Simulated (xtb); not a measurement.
# CHClI (SMILES Cl[CH]I) at GFN2-xTB

What is the electronic atomisation energy of CHClI at GFN2-xTB? 

The calculation is run with xtb 6.7.1.

13 further runs of the same task are left out: 13 set aside as unsound or not needed.

## (1) The system as given

CHClI: 4 atoms, total charge 0, spin state doublet. SMILES: `Cl[CH]I`. The shape is that of a PBE0-D4/def2-TZVP optimisation.

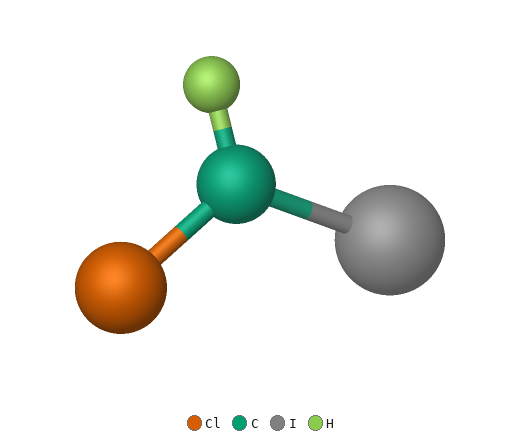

Viewed from a chosen angle; chlorine orange, carbon teal, iodine grey, hydrogen green.

## (2) Energy and forces at GFN2-xTB

Input file mol.coord:

```
$coord
     -2.891091998065      0.202956585785     -1.191661294189  cl
      0.021920823046      0.405724198957      0.083714867321  c
      1.780877899847     -2.692292809754      1.578677204512  i
      1.192984102476      1.969850512310     -0.509281190587  h
$end
```

The run is started by

```console
$ xtb mol.coord --chrg 0 -u 1 --grad --gfn 2 --json > xtb.out
```

Log:

```text
* xtb version 6.7.1
[...]
          :  # basis functions                  25          :
[...]
          :  # electrons                        19          :
[...]
          :  Hamiltonian                  GFN2-xTB          :
[...]
          :  net charge                          0          :
          :  unpaired electrons                  1          :
[...]
   *** convergence criteria satisfied after 14 iterations ***
[...]
         ::                     SUMMARY                     ::
         :::::::::::::::::::::::::::::::::::::::::::::::::::::
         :: total energy             -10.929166506075 Eh    ::
         :: gradient norm              0.017694632532 Eh/a0 ::
         :: HOMO-LUMO gap              2.991997130674 eV    ::
         ::.................................................::
         :: SCC energy               -10.968319399129 Eh    ::
         :: -> isotropic ES            0.001777183774 Eh    ::
         :: -> anisotropic ES         -0.000251784357 Eh    ::
         :: -> anisotropic XC          0.000619114579 Eh    ::
         :: -> dispersion             -0.002590920114 Eh    ::
         :: repulsion energy           0.039152893054 Eh    ::
         :: add. restraining           0.000000000000 Eh    ::
         :: total charge               0.000000000000 e     ::
         :::::::::::::::::::::::::::::::::::::::::::::::::::::
[...]
        10        1.0000           -0.3487306              -9.4894 (HOMO)
        11                         -0.2387768              -6.4974 (LUMO)
[...]
     #   Z          covCN         q      C6AA      α(0)
     1  17 cl       1.139    -0.070   101.370    15.404
     2   6 c        2.780     0.029    27.335     8.563
     3  53 i        1.213    -0.035   374.514    33.407
     4   1 h        0.930     0.076     2.016     2.220
[...]
molecular dipole:
                 x           y           z       tot (Debye)
 q only:        0.232       0.243      -0.008
   full:       -0.197       0.637      -0.401       1.978
molecular quadrupole (traceless):
[...]
          | TOTAL ENERGY              -10.929166506075 Eh   |
          | GRADIENT NORM               0.017694632532 Eh/α |
          | HOMO-LUMO GAP               2.991997130674 eV   |
           -------------------------------------------------
[...]
```

Standard error:

```text
normal termination of xtb
```

It took 0.038 s on 1 thread of Intel Xeon Platinum 8488C (Sapphire Rapids), shared host.

## (3) The C atom: the energy at GFN2-xTB

Input file .CHRG:

```
0
```

Input file .UHF:

```
2
```

Input file coord:

```
$coord
      0.000000000000      0.000000000000      0.000000000000  c
$end
```

The run is started by

```console
$ xtb coord --scc > run.log 2> xtb.err
```

Log:

```text
* xtb version 6.7.1
[...]
          :  # basis functions                   4          :
[...]
          :  # electrons                         4          :
[...]
          :  Hamiltonian                  GFN2-xTB          :
[...]
          :  net charge                          0          :
          :  unpaired electrons                  2          :
[...]
   *** convergence criteria satisfied after 45 iterations ***
[...]
         ::                     SUMMARY                     ::
         :::::::::::::::::::::::::::::::::::::::::::::::::::::
         :: total energy              -1.793296371365 Eh    ::
         :: gradient norm              0.000000000000 Eh/a0 ::
         :: HOMO-LUMO gap              0.000000000000 eV    ::
         ::.................................................::
         :: SCC energy                -1.793296371365 Eh    ::
         :: -> isotropic ES           -0.025000000000 Eh    ::
         :: -> anisotropic ES          0.000000000000 Eh    ::
         :: -> anisotropic XC          0.000000000000 Eh    ::
         :: -> dispersion              0.000000000000 Eh    ::
         :: repulsion energy           0.000000000000 Eh    ::
         :: add. restraining           0.000000000000 Eh    ::
         :: total charge               0.000000000000 e     ::
         :::::::::::::::::::::::::::::::::::::::::::::::::::::
[...]
         3        0.6667           -0.4732266             -12.8772 (HOMO)
         4        0.6667           -0.4732266             -12.8772 (LUMO)
[...]
     #   Z          covCN         q      C6AA      α(0)
     1   6 c        0.000     0.000    49.264    12.336
 Mol. C6AA /au·bohr⁶  :         49.263764
 Mol. C8AA /au·bohr⁸  :       1424.793668
 Mol. α(0) /au        :         12.336204
[...]
molecular dipole:
                 x           y           z       tot (Debye)
 q only:        0.000       0.000       0.000
   full:        0.000       0.000       0.000       0.000
molecular quadrupole (traceless):
[...]
          | TOTAL ENERGY               -1.793296371365 Eh   |
          | GRADIENT NORM               0.000000000000 Eh/α |
          | HOMO-LUMO GAP               0.000000000000 eV   |
           -------------------------------------------------
[...]
```

Standard error:

```text
normal termination of xtb
```

Run time: 0.034 s. Hardware: 1 thread of Intel Xeon Platinum 8488C (Sapphire Rapids), shared host.

## (4) The Cl atom: the energy at GFN2-xTB

Input file struc.xyz:

```xyz
1

Cl     0.00000000     0.00000000     0.00000000
```

Run the same way, it converges to -4.48253 Eh (log not shown).

## (5) The H atom: the energy at GFN2-xTB

Input file mol.xyz:

```xyz
1

H      0.00000000     0.00000000     0.00000000
```

Run the same way, it converges to -0.39348 Eh (log not shown).

## (6) The I atom: the energy at GFN2-xTB

Input file start.xyz:

```xyz
1

I      0.00000000     0.00000000     0.00000000
```

Run the same way, it converges to -3.77963 Eh (log not shown).

## (7) What came out

Level: GFN2-xTB.

```
                                quantity         value
                  molecule: total energy  -10.92917 Eh
                 molecule: dipole moment        1.98 D
   molecule: HOMO energy (partly filled)      -9.49 eV
                   molecule: LUMO energy      -6.50 eV
             molecule: dispersion energy  -6.80 kJ/mol
      molecule: largest force on an atom    0.687 eV/Å
molecule: mean polarisability (D4 model)    59.6 bohr³
                    C atom: total energy   -1.79330 Eh
                   C atom: dipole moment        0.00 D
     C atom: HOMO energy (partly filled)     -12.88 eV
                     C atom: LUMO energy     -12.88 eV
  C atom: mean polarisability (D4 model)    12.3 bohr³
                   Cl atom: total energy   -4.48253 Eh
                  Cl atom: dipole moment        0.00 D
    Cl atom: HOMO energy (partly filled)     -12.67 eV
                    Cl atom: LUMO energy      -0.24 eV
 Cl atom: mean polarisability (D4 model)    14.7 bohr³
                    H atom: total energy   -0.39348 Eh
                   H atom: dipole moment        0.00 D
     H atom: HOMO energy (partly filled)     -10.71 eV
  H atom: mean polarisability (D4 model)     5.0 bohr³
                    I atom: total energy   -3.77963 Eh
                   I atom: dipole moment        0.00 D
     I atom: HOMO energy (partly filled)     -12.18 eV
                     I atom: LUMO energy      -0.27 eV
  I atom: mean polarisability (D4 model)    32.5 bohr³
           electronic atomisation energy     13.068 eV
```

What this shows: The method runs without spin polarisation, so open shells lack the exchange term that lowers high spin: such energies come out too high. The largest force (molecule) is 0.69 eV/Å: the shape isn't a stationary point for this species at this level. Taking the molecule apart into free atoms costs 13.07 eV (1261 kJ/mol), before zero-point energy and without spin-orbit coupling. Tight-binding and semi-empirical models aren't fitted to free atoms, so this value can be far from the true one.
